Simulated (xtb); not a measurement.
**Si2H2SO2F4: frequency calculation (part 1 of 2)**

- system: Si2H2SO2F4
- method: GFN2-xTB (xtb 6.7.1 later snapshot)

The geometry was optimised with GFN2-xTB.

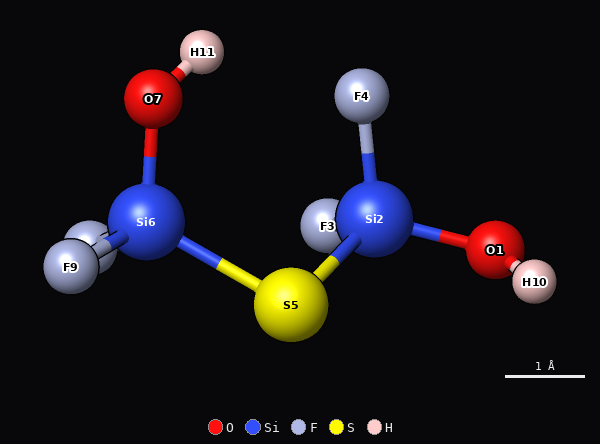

**Figure 1.** The structure as given in the input (ball-and-stick view, seen at a tilt; atoms are numbered from 1 in the order of the input). Bond lengths as drawn: F–Si 1.58 to 1.61 Å, H–O 0.95 to 0.96 Å, O–Si 1.59 Å and S–Si 2.11 to 2.13 Å.

Input (geom.xyz)
```
11

O     -1.62072100     1.55568200     1.89262100
Si    -1.02084400     0.54696600     0.81705900
F     -2.23617600     0.00370100    -0.04227600
F     -0.54214800    -0.81117400     1.52591200
S      0.57288300     1.35617500    -0.30586500
Si     1.12501600    -0.41199400    -1.35351600
O      1.48830900    -1.66756200    -0.44392000
F      0.00552100    -0.77838500    -2.42261300
F      2.41388700    -0.08876100    -2.20677300
H     -1.14462600     2.29482400     2.26088300
H      0.95890100    -1.99947400     0.27848700
```

Run on 1 thread of Arm Neoverse V1, 24 GiB of memory available, shared host.

Launched with:
```bash
xtb -c 0 --ptb --hess --raman -- geom.xyz > out.txt
```

The program's output
```
* xtb version 6.7.1
   ID    Z sym.   atoms
    1    8 O      1, 7
    2   14 Si     2, 6
    3    9 F      3, 4, 8, 9
    4   16 S      5
    5    1 H      10, 11

           -------------------------------------------------
          |                Calculation Setup                |
           -------------------------------------------------

          program call               : xtb -c 0 --ptb --hess --raman -- geom.xyz
          coordinate file            : geom.xyz
          omp threads                :                     1

           -------------------------------------------------
          |                 G F N 2 - x T B                 |
           -------------------------------------------------

      * Hamiltonian:
        H0-scaling (s, p, d)           1.850000    2.230000    2.230000
        zeta-weighting                 0.500000
      * Dispersion:
        s8                             2.700000
        a1                             0.520000
        a2                             5.000000
        s9                             5.000000
      * Repulsion:
        kExp                           1.500000    1.000000
        rExp                           1.000000
      * Coulomb:
        alpha                          2.000000
        third order                    shell-resolved
        anisotropic                    true
        a3                             3.000000
        a5                             4.000000
        cn-shift                       1.200000
        cn-exp                         4.000000
        max-rad                        5.000000

          ...................................................
          :                      SETUP                      :
          :.................................................:
          :  # basis functions                  56          :
          :  # atomic orbitals                  53          :
          :  # shells                           23          :
          :  # electrons                        56          :
          :  max. iterations                   250          :
          :  Hamiltonian                  GFN2-xTB          :
          :  restarted?                      false          :
          :  GBSA solvation                  false          :
          :  PC potential                    false          :
          :  electronic temp.          300.0000000     K    :
          :  accuracy                    1.0000000          :
          :  -> integral cutoff          0.2500000E+02      :
          :  -> integral neglect         0.1000000E-07      :
          :  -> SCF convergence          0.1000000E-05 Eh   :
          :  -> wf. convergence          0.1000000E-03 e    :
          :  Broyden damping             0.4000000          :
          :  net charge                          0          :
          :  unpaired electrons                  0          :
          ...................................................

 iter      E             dE          RMSdq      gap      omega  full diag
   1    -35.1888094 -0.351888E+02  0.870E+00    7.24       0.0  T
   2    -35.3049816 -0.116172E+00  0.440E+00    6.25       1.0  T
   3    -35.3070992 -0.211764E-02  0.189E+00    6.19       1.0  T
   4    -35.3183906 -0.112913E-01  0.950E-01    5.84       1.0  T
   5    -35.3209581 -0.256757E-02  0.541E-01    6.10       1.0  T
   6    -35.3225192 -0.156109E-02  0.184E-01    5.98       1.0  T
   7    -35.3226316 -0.112333E-03  0.568E-02    6.01       1.0  T
   8    -35.3226328 -0.125675E-05  0.448E-02    6.02       1.0  T
   9    -35.3226445 -0.116441E-04  0.844E-03    6.01       3.6  T
  10    -35.3226439  0.555092E-06  0.112E-02    6.01       2.7  T
  11    -35.3226447 -0.834702E-06  0.202E-03    6.01      14.9  T
  12    -35.3226447 -0.466423E-08  0.829E-04    6.01      36.3  T
  13    -35.3226447 -0.463025E-09  0.535E-04    6.01      56.3  T

   *** convergence criteria satisfied after 13 iterations ***

         #    Occupation            Energy/Eh            Energy/eV
      -------------------------------------------------------------
         1        2.0000           -0.9330928             -25.3907
       ...           ...                  ...                  ...
        22        2.0000           -0.5336048             -14.5201
        23        2.0000           -0.5285112             -14.3815
        24        2.0000           -0.5250606             -14.2876
        25        2.0000           -0.5198043             -14.1446
        26        2.0000           -0.4749611             -12.9243
        27        2.0000           -0.4548606             -12.3774
        28        2.0000           -0.4115532             -11.1989 (HOMO)
        29                         -0.1907755              -5.1913 (LUMO)
        30                         -0.1831490              -4.9837
        31                         -0.1742878              -4.7426
        32                         -0.1514263              -4.1205
        33                         -0.1335623              -3.6344
       ...                                ...                  ...
        53                          1.1068996              30.1203
      -------------------------------------------------------------
                  HL-Gap            0.2207777 Eh            6.0077 eV
             Fermi-level           -0.3011643 Eh           -8.1951 eV

 SCC (total)                   0 d,  0 h,  0 min,  0.013 sec
 SCC setup                      ...        0 min,  0.000 sec (  0.701%)
 Dispersion                     ...        0 min,  0.000 sec (  0.469%)
 classical contributions        ...        0 min,  0.000 sec (  0.073%)
 integral evaluation            ...        0 min,  0.002 sec ( 13.566%)
 iterations                     ...        0 min,  0.008 sec ( 59.278%)
 molecular gradient             ...        0 min,  0.003 sec ( 25.070%)
 printout                       ...        0 min,  0.000 sec (  0.729%)

         :::::::::::::::::::::::::::::::::::::::::::::::::::::
         ::                     SUMMARY                     ::
         :::::::::::::::::::::::::::::::::::::::::::::::::::::
         :: total energy             -35.176875468482 Eh    ::
         :: gradient norm              0.000078105998 Eh/a0 ::
         :: HOMO-LUMO gap              6.007666724074 eV    ::
         ::.................................................::
         :: SCC energy               -35.322630070600 Eh    ::
         :: -> isotropic ES            0.123925754121 Eh    ::
         :: -> anisotropic ES         -0.003010546654 Eh    ::
         :: -> anisotropic XC         -0.005945101370 Eh    ::
         :: -> dispersion             -0.010531394914 Eh    ::
         :: repulsion energy           0.145754602119 Eh    ::
         :: add. restraining           0.000000000000 Eh    ::
         :: total charge              -0.000000000000 e     ::
         :::::::::::::::::::::::::::::::::::::::::::::::::::::

           -------------------------------------------------
          |                Numerical Hessian                |
           -------------------------------------------------
step length          :   0.00500
SCC accuracy         :   0.30000
Hessian scale factor :   1.00000
frozen atoms in %    :   0.00000    0
RMS gradient         :   0.00008
estimated CPU  time      0.01 min
Hessian matrix computed using GFN2-xTB.

           -------------------------------------------------
          |                      P T B                      |
           -------------------------------------------------

                              @@@ @

Calculating vibrational intensities using PTB ...
estimated CPU  time      0.08 min
... done.

writing file <hessian>, containing the non-mass-weighted Hessian matrix in atomic units (Eₕ/Bohr²).

 projected vibrational frequencies (cm⁻¹)
eigval :       -0.00    -0.00    -0.00    -0.00     0.00     0.00
eigval :       29.91    43.20    95.74   111.83   139.12   156.46
eigval :      176.89   187.01   233.10   249.84   253.61   261.15
eigval :      272.01   280.69   295.86   518.05   531.38   754.55
eigval :      767.28   806.53   842.13   903.87   938.06  1022.78
eigval :     1028.69  3627.61  3664.13
           -------------------------------------------------
          |                Property Printout                |
           -------------------------------------------------

    * Orbital Energies and Occupations

         #    Occupation            Energy/Eh            Energy/eV
      -------------------------------------------------------------
         1        2.0000           -0.9330949             -25.3908
       ...           ...                  ...                  ...
        16        2.0000           -0.5545984             -15.0914
        17        2.0000           -0.5469368             -14.8829
        18        2.0000           -0.5454206             -14.8416
        19        2.0000           -0.5428959             -14.7730
        20        2.0000           -0.5373141             -14.6211
        21        2.0000           -0.5354044             -14.5691
        22        2.0000           -0.5336057             -14.5201
        23        2.0000           -0.5285122             -14.3815
        24        2.0000           -0.5250598             -14.2876
        25        2.0000           -0.5198038             -14.1446
        26        2.0000           -0.4749612             -12.9244
        27        2.0000           -0.4548601             -12.3774
        28        2.0000           -0.4115514             -11.1989 (HOMO)
        29                         -0.1907777              -5.1913 (LUMO)
        30                         -0.1831534              -4.9839
        31                         -0.1742921              -4.7427
        32                         -0.1514297              -4.1206
        33                         -0.1335665              -3.6345
        34                         -0.1007424              -2.7413
        35                         -0.0761452              -2.0720
        36                         -0.0444431              -1.2094
        37                         -0.0078808              -0.2144
        38                         -0.0032433              -0.0883
        39                          0.0072004               0.1959
       ...                                ...                  ...
        53                          1.1068952              30.1202
      -------------------------------------------------------------
                  HL-Gap            0.2207737 Eh            6.0076 eV
             Fermi-level           -0.3011645 Eh           -8.1951 eV

     #   Z          covCN         q      C6AA      α(0)
     1   8          1.576    -0.418    21.257     6.221
     2  14          3.113     0.695   148.216    26.170
     3   9          0.705    -0.226    11.517     4.007
     4   9          0.705    -0.270    11.996     4.090
     5  16          1.755    -0.304   154.202    20.902
     6  14          3.111     0.701   148.238    26.180
     7   8          1.576    -0.416    21.205     6.214
     8   9          0.705    -0.235    11.615     4.024
     9   9          0.705    -0.226    11.520     4.008
    10   1          0.810     0.346     0.597     1.214
    11   1          0.809     0.352     0.582     1.198

 Mol. C6AA /au·bohr⁶  :       3561.705423
 Mol. C8AA /au·bohr⁸  :     150307.436047
 Mol. α(0) /au        :        104.227012

Wiberg/Mayer (AO) data.
largest (>0.10) Wiberg bond orders for each atom

 ---------------------------------------------------------------------------
     #   Z sym  total        # sym  WBO       # sym  WBO       # sym  WBO
```

Timing: the xtb run behind this (11 atoms in its input) needed 5.4 s of wall time on one thread of Arm Neoverse V1. The machine was shared with other jobs, which can slow a run.
